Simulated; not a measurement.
# The band structure of alpha-Al₂Se₃ ferroelectric layer monolayer

Alpha-Al₂Se₃ ferroelectric layer monolayer, with a = 3.742 Å in the plane. The plot shows bands taken from a PBE calculation by the program (a plane-wave cutoff of 420 eV and 12 × 12 × 1 k-points). Zero is the top of the valence band.

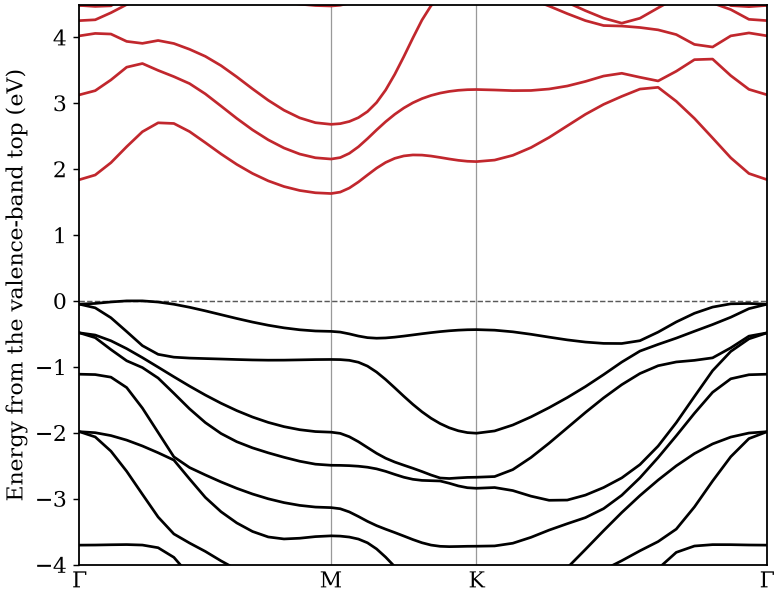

Along this path the valence-band top lies between Γ and M (about 25 % of the way from Γ) and the conduction-band bottom at M. The gap between them is 1.63 eV and indirect; the smallest vertical gap is 1.89 eV, at Γ. Gaps from PBE tend to fall short of measured ones, often by a third or more. The run leaves out spin–orbit coupling, which splits some of these bands by up to a few tenths of an eV.

| point | highest filled (eV) | lowest empty (eV) | difference (eV) |
| --- | --- | --- | --- |
| Γ | −0.05 | 1.84 | 1.89 |
| M | −0.46 | 1.63 | 2.09 |
| K | −0.44 | 2.11 | 2.55 |

Measured cost: 26 s on 2 threads of Arm Neoverse V1, shared host (SCF, bands and DOS, PBE-D3(BJ), Al2Se3, 5 atoms, k-mesh 12×12×1, cutoff 420 eV).
